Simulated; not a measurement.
# Single-point calculation of C3H5O2 (charge −1)

C3H5O2 (propionate anion), charge −1, multiplicity 3, SMILES CCC(=O)[O-], computed with RPA (PBE0)/6-31G*, UKS.

The geometry is that of the parent species in another charge or spin state. The geometry comes from this level: PBE0-D4/def2-TZVPD.

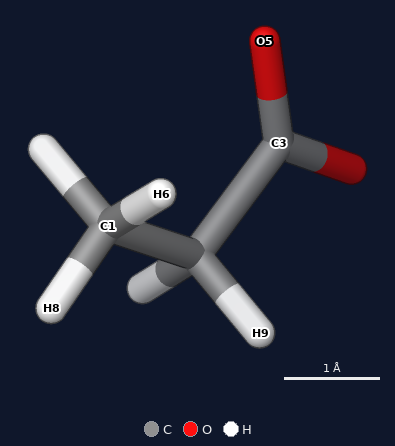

**Figure 1.** The input geometry (stick view, seen at a tilt; atoms are numbered from 1 in the order of the input).

**Input**
```yaml
crystal:
  periodic: [false, false, false]
  atoms:
    - {symbol: C, position_ang: [-0.904030, -0.503750, 0.589360]}
    - {symbol: C, position_ang: [0.519110, -0.187250, 0.169870]}
    - {symbol: C, position_ang: [0.655660, 0.868570, -0.963710]}
    - {symbol: O, position_ang: [1.832250, 1.125230, -1.295700]}
    - {symbol: O, position_ang: [-0.407240, 1.342050, -1.417300]}
    - {symbol: H, position_ang: [-1.412780, 0.398650, 0.936860]}
    - {symbol: H, position_ang: [-1.482320, -0.874440, -0.260340]}
    - {symbol: H, position_ang: [-0.938970, -1.254600, 1.390110]}
    - {symbol: H, position_ang: [1.103910, 0.178550, 1.022160]}
    - {symbol: H, position_ang: [1.034400, -1.093030, -0.171310]}
basis:
  gaussian: {orbitals: 6-31G_st_-spherical.json}
total_charge: -1
magnetization: {spin_polarized: true, initial_magnetization: 2}
hamiltonian: {xc: pbe0}
correlation: {method: rpa, frozen_orbitals: {C: 1, H: 0, O: 1}}
accuracy: high
```

Machine: 1 thread of Arm Neoverse V2, 24 GiB of memory available, shared host.

Command:
```bash
dft run run.yaml --threads 1 --pin off --max-ram 3480MiB --events-out events.jsonl --progress --plain --runs-dir runs
```

**What the program printed**
```
Functional definition: PBE0
  name "PBE0"
  parameter a = 0.25
  parameter kappa = 0.804
  parameter beta = 0.06672455060314922
  exchange = (1 - a)*pbe_x(kappa = kappa, mu = beta*pi^2/3) + a*exact_x
  correlation = pbe_c(beta = beta)
1932 factors; integrals over basis functions are off by at most 3.1e-9 eV
mean field evaluation 1: about -7270.9587 eV, gradient 2.4e1 eV
mean field evaluation 2: about -7271.2677 eV, gradient 2.4e1 eV
mean field evaluation 4: about -7271.7001 eV, gradient 2.2e1 eV
mean field evaluation 8: about -7273.5678 eV, gradient 5.4e-1 eV
mean field evaluation 16: about -7273.5769 eV, gradient 8.5e-2 eV
mean field evaluation 32: about -7273.7447 eV, gradient 7.4e-3 eV
mean field evaluation 64: about -7273.7466 eV, gradient 4.1e-4 eV
mean field evaluation 96: about -7272.0115 eV, gradient 3.8e0 eV
mean field -7273.74693360 eV, -267.3052694870 hartree, gradient 2.2e-8 eV, S^2 2.008311; 6 other end points of the search recorded, 0 dependent functions left out
5 core orbitals not correlated: weight in the atoms' cores, before any rotation towards them, 1.000 or more for the frozen orbitals, at most 0.000 for the correlated occupied ones
reference -7239.27012828 eV, -266.0382702608 hartree; 16, 14 occupied and 59, 61 virtual orbitals, 1932 factors
Total energy: -7266.70988054 eV, -267.0466625571 hartree
```

**Summary**

```tsv
quantity	value
outcome	converged
total energy	−267.046663 hartree
SCF energy	−267.305270 hartree
correlation energy	−1.008392 hartree
basis functions	80
⟨S²⟩	2.008
SCF solution under orbital rotations	stable
wall time	2.1 min
peak memory	0.5 GiB
```
